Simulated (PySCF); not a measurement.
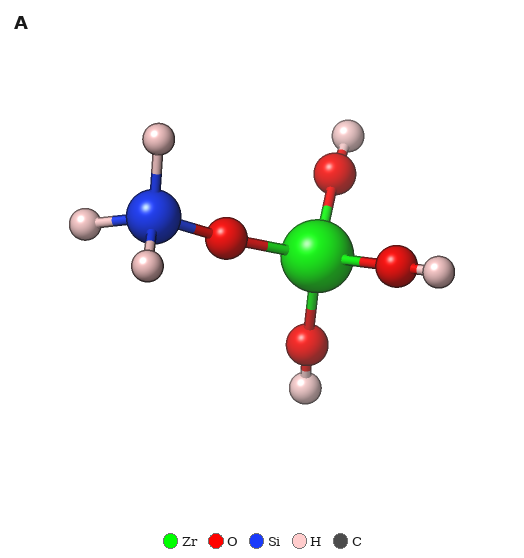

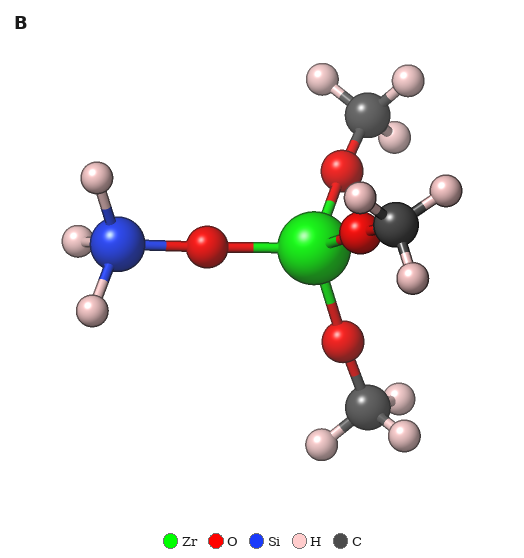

Two related species, optimised with PBE0-D3(BJ)/def2-SVP; properties computed with PySCF 2.14.0. Both: charge 0, singlet.

> What are A and B?

A is (OH)3Zr-O-SiH3, B is (OMe)3Zr-O-SiH3.

Compare them. With ωB97X-D/def2-SVPD, core potentials on Zr: dipole moment (D), HOMO–LUMO gap (eV), HOMO energy (Kohn–Sham orbital) (eV), lowest vertical singlet excitation (eV), mean static polarisability (bohr³). With PBE0-D3(BJ)/def2-SVP: mean Zr–O length (Å).

| quantity | A | B |
| --- | --- | --- |
| dipole moment (D) | 1.99 | 1.85 |
| HOMO–LUMO gap (eV) | 11.45 | 11.05 |
| HOMO energy (Kohn–Sham orbital) (eV) | −10.31 | −9.69 |
| lowest vertical singlet excitation (eV) | 7.44 | 7.03 |
| mean static polarisability (bohr³) | 82.4 | 124.5 |
| mean Zr–O length (Å) | 1.932 | 1.935 |

Each is one conformer, and no frequency run is at hand to confirm it as a minimum.

Wall-clock times with 12 to 21 atoms in the input: TDDFT wB97X-D/def2-SVPD (2 runs), 75 s to 4.1 min each; PBE0-D3(BJ)/def2-SVP geometry optimisation (2 runs), 1.7 to 20 min each. They ran on one thread of AMD EPYC 9R45 or Arm Neoverse V1. This isn't a like-for-like benchmark. The hosts were shared, so the times are rough.
